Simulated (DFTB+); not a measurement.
C₂H₆Si₂: geometry relaxation (part 1 of 3)

C₂H₆Si₂, multiplicity 3, computed with GFN1-xTB, R-SCC, dispersion built in (DFTB+ 25.1).

The geometry comes from this level: GFN2-xTB.

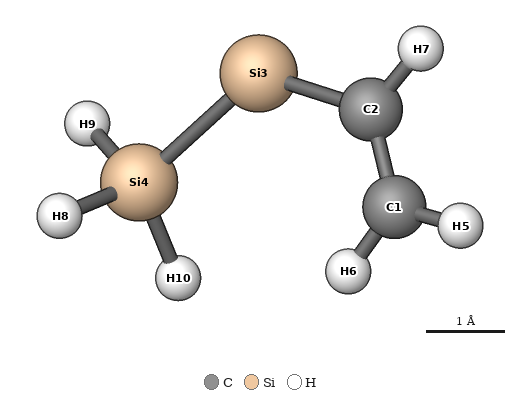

*The structure as given in the input (ball-and-stick view, seen at a tilt; atoms are numbered from 1 in the order of the input).*

Input (dftb_in.hsd):
```
Geometry = GenFormat {
  10 C
  C Si H
     1  1     -0.480580      1.173710     -1.536960
     2  1      0.789720      0.811770     -1.296000
     3  2      1.304440     -0.261300      0.130290
     4  2     -0.063370     -1.202460      1.687760
     5  3     -0.749190      1.804830     -2.368200
     6  3     -1.294260      0.849010     -0.908250
     7  3      1.556590      1.175980     -1.970720
     8  3     -0.754460     -2.416790      1.224210
     9  3      0.813870     -1.589550      2.799410
    10  3     -1.122760     -0.345190      2.238470
}
Driver = ConjugateGradient {
  MovedAtoms = 1:-1
  MaxForceComponent = 0.001
  MaxSteps = 100
  AppendGeometries = Yes
}
Hamiltonian = xTB {
  Method = "GFN1-xTB"
  Charge = 0
  Filling = Fermi {
    Temperature [K] = 300
  }
  SpinPolarisation = Colinear {
    UnpairedElectrons = 2
  }
  SpinConstants = {
    ShellResolvedSpin = No
    C = 0.0
    Si = 0.0
    H = 0.0
  }
}
Analysis = {
  PrintForces = Yes
}
Options = {
  WriteResultsTag = Yes
}
InputVersion = 25.1
```

Command:
```bash
dftb+ > output.log
```

Output:
```
|  DFTB+ development version (commit: a23bfb2)

Reading input file 'dftb_in.hsd'
Parser version: 14

--------------------------------------------------------------------------------
WARNING!
-> This driver is deprecated and will be removed in future versions.
Please use the GeometryOptimisation driver instead.
Path: dftbplusinput/Driver/ConjugateGradient
Line: 15-20 (File: dftb_in.hsd)

Processed input in HSD format written to 'dftb_pin.hsd'

Starting initialization...
--------------------------------------------------------------------------------
OpenMP threads:              1
Chosen random seed:          546307550
Current stacksize:           unlimited
Mode:                        Conjugate gradient relaxation
Self consistent charges:     Yes
SCC-tolerance:                 0.100000E-04
Max. scc iterations:                    100
Shell resolved Hubbard:      Yes
Spin polarisation:           Yes
Nr. of up electrons:            12.000000
Nr. of down electrons:          10.000000
Periodic boundaries:         No
Electronic solver:           Relatively robust
Mixer:                       Broyden mixer
Mixing parameter:                  0.200000
Nr. of chrg. vec. in memory:            100
Max. SCC-cycles:                        100
Nr. of moved atoms:                      10
Max. nr. of geometry steps:             100
Force tolerance:               0.100000E-02
tblite library version:      0.3.0
-> parametrization:          GFN1-xTB
-> repulsion:                Yes
-> dispersion:               Yes
-> halogen bonding:          Yes
-> electrostatics:           Yes
   -> isotropic:             Yes
   -> anisotropic:           No
   -> third-order:           Yes
Electronic temperature:              0.950045E-03 H      0.258520E-01 eV
Initial charges:             Set automatically (system chrg:   0.000E+00)
Included shells:             C:  s, p
                            Si:  s, p, d
                             H:  s, s2
Spin coupling constants:     C   1(s)-1(s):   0.000000E+00
                             C   1(s)-2(p):   0.000000E+00
                             C   2(p)-1(s):   0.000000E+00
                             C   2(p)-2(p):   0.000000E+00
                             Si  1(s)-1(s):   0.000000E+00
                             Si  1(s)-2(p):   0.000000E+00
                             Si  1(s)-3(d):   0.000000E+00
                             Si  2(p)-1(s):   0.000000E+00
                             Si  2(p)-2(p):   0.000000E+00
                             Si  2(p)-3(d):   0.000000E+00
                             Si  3(d)-1(s):   0.000000E+00
                             Si  3(d)-2(p):   0.000000E+00
                             Si  3(d)-3(d):   0.000000E+00
                             H   1(s)-1(s):   0.000000E+00
                             H   1(s)-2(s):   0.000000E+00
                             H   2(s)-1(s):   0.000000E+00
                             H   2(s)-2(s):   0.000000E+00
Extra options:
                             Mulliken analysis
Force type                   original

--------------------------------------------------------------------------------

***  Geometry step: 0

 iSCC Total electronic   Diff electronic      SCC error
    1   -0.11124180E+02    0.00000000E+00    0.62454858E+00
    2   -0.11074400E+02   -0.11124180E+02    0.22420548E+00
    3   -0.11131391E+02    0.49780400E-01    0.69016372E-01
    4   -0.11136432E+02   -0.56991701E-01    0.21325988E-01
    5   -0.11136652E+02   -0.50402824E-02    0.91573336E-02
    6   -0.11136674E+02   -0.22084502E-03    0.52523664E-02
    7   -0.11136677E+02   -0.21603460E-04    0.30638203E-02
    8   -0.11136677E+02   -0.28361517E-05    0.10160076E-02
    9   -0.11136677E+02   -0.26124152E-06    0.54546230E-03
   10   -0.11136677E+02   -0.35062106E-07    0.10263091E-03
   11   -0.11136677E+02   -0.84820932E-08    0.44960316E-04
   12   -0.11136677E+02   -0.88353325E-09    0.31892289E-05

Total Energy:                      -10.9889447580 H         -299.0244 eV
Extrapolated to 0K:                -10.9889447580 H         -299.0244 eV
Total Mermin free energy:          -10.9889447580 H         -299.0244 eV
Force related energy:              -10.9889447580 H         -299.0244 eV

Maximal force component:             0.105448E-01
Averaged force norm:                 0.799797E-02

--------------------------------------------------------------------------------

***  Geometry step: 1

 iSCC Total electronic   Diff electronic      SCC error
    1   -0.11121467E+02    0.00000000E+00    0.81024117E-01
    2   -0.11122598E+02    0.15210031E-01    0.36352295E-01
    3   -0.11122621E+02   -0.11308207E-02    0.21233219E-01
    4   -0.11122621E+02   -0.22967942E-04    0.19673253E-02
    5   -0.11122624E+02   -0.49528067E-06    0.62956123E-03
    6   -0.11122624E+02   -0.26226325E-05    0.59591054E-03
    7   -0.11122624E+02   -0.10483759E-06    0.15749895E-03
    8   -0.11122624E+02   -0.14077726E-07    0.22049789E-04
    9   -0.11122624E+02   -0.89125329E-09    0.16243439E-04
   10   -0.11122624E+02   -0.74305007E-10    0.12885334E-05

Total Energy:                      -10.9873654560 H         -298.9814 eV
Extrapolated to 0K:                -10.9873654560 H         -298.9814 eV
Total Mermin free energy:          -10.9873654560 H         -298.9814 eV
Force related energy:              -10.9873654560 H         -298.9814 eV

Maximal force component:             0.374422E-01
Averaged force norm:                 0.196802E-01

--------------------------------------------------------------------------------

***  Geometry step: 2

 iSCC Total electronic   Diff electronic      SCC error
    1   -0.11131432E+02    0.00000000E+00    0.49167418E-01
    2   -0.11131806E+02   -0.88077703E-02    0.26269074E-01
    3   -0.11131822E+02   -0.37406631E-03    0.13877480E-01
    4   -0.11131827E+02   -0.16068818E-04    0.14769455E-02
    5   -0.11131827E+02   -0.44401365E-05    0.76571628E-03
    6   -0.11131827E+02   -0.45233431E-06    0.24461323E-03
    7   -0.11131827E+02   -0.43849274E-07    0.11404625E-03
    8   -0.11131827E+02   -0.10998299E-07    0.24594349E-04
    9   -0.11131827E+02   -0.44237680E-09    0.15482149E-04
   10   -0.11131827E+02   -0.83961282E-10    0.12842848E-05

Total Energy:                      -10.9894387374 H         -299.0378 eV
Extrapolated to 0K:                -10.9894387374 H         -299.0378 eV
Total Mermin free energy:          -10.9894387374 H         -299.0378 eV
Force related energy:              -10.9894387374 H         -299.0378 eV

Maximal force component:             0.944144E-02
Averaged force norm:                 0.533973E-02

--------------------------------------------------------------------------------

***  Geometry step: 3

 iSCC Total electronic   Diff electronic      SCC error
    1   -0.11129140E+02    0.00000000E+00    0.32048410E-02
    2   -0.11129141E+02    0.26867345E-02    0.25530463E-02
    3   -0.11129142E+02   -0.11256630E-05    0.79075987E-03
    4   -0.11129142E+02   -0.27204633E-06    0.23394112E-03
    5   -0.11129142E+02   -0.14705427E-06    0.10953605E-03
    6   -0.11129142E+02   -0.17516012E-07    0.38032982E-04
    7   -0.11129142E+02   -0.24148790E-08    0.12342336E-04
    8   -0.11129142E+02   -0.14629897E-09    0.74870150E-05

Total Energy:                      -10.9896907301 H         -299.0447 eV
Extrapolated to 0K:                -10.9896907301 H         -299.0447 eV
Total Mermin free energy:          -10.9896907301 H         -299.0447 eV
Force related energy:              -10.9896907301 H         -299.0447 eV

Maximal force component:             0.623578E-02
Averaged force norm:                 0.408125E-02

--------------------------------------------------------------------------------

***  Geometry step: 4

 iSCC Total electronic   Diff electronic      SCC error
    1   -0.11129341E+02    0.00000000E+00    0.22791782E-03
    2   -0.11129341E+02   -0.19952084E-03    0.18269581E-03
    3   -0.11129341E+02   -0.58841731E-08    0.59854372E-04
    4   -0.11129341E+02   -0.13491448E-08    0.16365736E-04
    5   -0.11129341E+02   -0.77089091E-09    0.77812647E-05

Total Energy:                      -10.9896922910 H         -299.0447 eV
Extrapolated to 0K:                -10.9896922910 H         -299.0447 eV
Total Mermin free energy:          -10.9896922910 H         -299.0447 eV
Force related energy:              -10.9896922910 H         -299.0447 eV

Maximal force component:             0.580790E-02
Averaged force norm:                 0.388877E-02

--------------------------------------------------------------------------------

***  Geometry step: 5

 iSCC Total electronic   Diff electronic      SCC error
    1   -0.11130523E+02    0.00000000E+00    0.12289982E-01
    2   -0.11130536E+02   -0.11815998E-02    0.70156084E-02
    3   -0.11130536E+02   -0.12507089E-04    0.33201325E-02
    4   -0.11130536E+02   -0.49560499E-06    0.53773650E-03
    5   -0.11130536E+02   -0.30944300E-06    0.10361736E-03
    6   -0.11130536E+02   -0.36742824E-07    0.63420748E-04
    7   -0.11130536E+02   -0.19300579E-08    0.24357304E-04
    8   -0.11130536E+02   -0.10828316E-09    0.41743387E-05

Total Energy:                      -10.9899303004 H         -299.0512 eV
Extrapolated to 0K:                -10.9899303004 H         -299.0512 eV
Total Mermin free energy:          -10.9899303004 H         -299.0512 eV
Force related energy:              -10.9899303004 H         -299.0512 eV

Maximal force component:             0.458904E-02
Averaged force norm:                 0.321307E-02

--------------------------------------------------------------------------------

***  Geometry step: 6

 iSCC Total electronic   Diff electronic      SCC error
    1   -0.11132243E+02    0.00000000E+00    0.18274148E-01
    2   -0.11132270E+02   -0.17063526E-02    0.10786531E-01
    3   -0.11132271E+02   -0.27350895E-04    0.49389769E-02
    4   -0.11132272E+02   -0.12758645E-05    0.85760939E-03
    5   -0.11132272E+02   -0.95861006E-06    0.12411012E-03
    6   -0.11132272E+02   -0.68615094E-07    0.11293925E-03
    7   -0.11132272E+02   -0.58144281E-08    0.43971263E-04
    8   -0.11132272E+02   -0.43464254E-09    0.64620579E-05

Total Energy:                      -10.9894293595 H         -299.0376 eV
Extrapolated to 0K:                -10.9894293595 H         -299.0376 eV
Total Mermin free energy:          -10.9894293595 H         -299.0376 eV
Force related energy:              -10.9894293595 H         -299.0376 eV

Maximal force component:             0.169403E-01
Averaged force norm:                 0.102543E-01

--------------------------------------------------------------------------------

***  Geometry step: 7

 iSCC Total electronic   Diff electronic      SCC error
    1   -0.11130581E+02    0.00000000E+00    0.17936095E-01
    2   -0.11130609E+02    0.16911927E-02    0.10171331E-01
    3   -0.11130610E+02   -0.27412941E-04    0.48147290E-02
    4   -0.11130610E+02   -0.11877307E-05    0.87627990E-03
    5   -0.11130611E+02   -0.62015817E-06    0.23932790E-03
    6   -0.11130611E+02   -0.92884749E-07    0.63217146E-04
    7   -0.11130611E+02   -0.21757192E-08    0.49022104E-04
    8   -0.11130611E+02   -0.14722534E-08    0.62658470E-05

Total Energy:                      -10.9899311548 H         -299.0512 eV
Extrapolated to 0K:                -10.9899311548 H         -299.0512 eV
Total Mermin free energy:          -10.9899311548 H         -299.0512 eV
Force related energy:              -10.9899311548 H         -299.0512 eV

Maximal force component:             0.492737E-02
Averaged force norm:                 0.342131E-02

--------------------------------------------------------------------------------

***  Geometry step: 8

 iSCC Total electronic   Diff electronic      SCC error
    1   -0.11130563E+02    0.00000000E+00    0.10348289E-01
    2   -0.11130569E+02    0.47660221E-04    0.66480901E-02
    3   -0.11130570E+02   -0.64082054E-05    0.21452567E-02
    4   -0.11130570E+02   -0.69985573E-06    0.44171044E-03
    5   -0.11130570E+02   -0.14140977E-06    0.93321351E-04
    6   -0.11130570E+02   -0.47680492E-07    0.22499370E-04
    7   -0.11130570E+02   -0.20040911E-08    0.16869598E-04
    8   -0.11130570E+02   -0.73415052E-10    0.33367939E-05

Total Energy:                      -10.9900704954 H         -299.0550 eV
Extrapolated to 0K:                -10.9900704954 H         -299.0550 eV
Total Mermin free energy:          -10.9900704954 H         -299.0550 eV
Force related energy:              -10.9900704954 H         -299.0550 eV

Maximal force component:             0.581382E-02
Averaged force norm:                 0.368284E-02

--------------------------------------------------------------------------------

***  Geometry step: 9

 iSCC Total electronic   Diff electronic      SCC error
    1   -0.11130585E+02    0.00000000E+00    0.14212887E-02
    2   -0.11130585E+02   -0.14868331E-04    0.91419599E-03
    3   -0.11130585E+02   -0.11983242E-06    0.29300563E-03
    4   -0.11130585E+02   -0.13125721E-07    0.60276817E-04
    5   -0.11130585E+02   -0.27672620E-08    0.12449013E-04
    6   -0.11130585E+02   -0.87305985E-09    0.32491100E-05

Total Energy:                      -10.9900740721 H         -299.0551 eV
Extrapolated to 0K:                -10.9900740721 H         -299.0551 eV
Total Mermin free energy:          -10.9900740721 H         -299.0551 eV
Force related energy:              -10.9900740721 H         -299.0551 eV
```

Time and hardware: the DFTB+ run behind this (10 atoms in its input) took 0.62 s of wall time on one thread of Intel Xeon Platinum 8259CL (Skylake/Cascade Lake). The host was shared with other jobs.
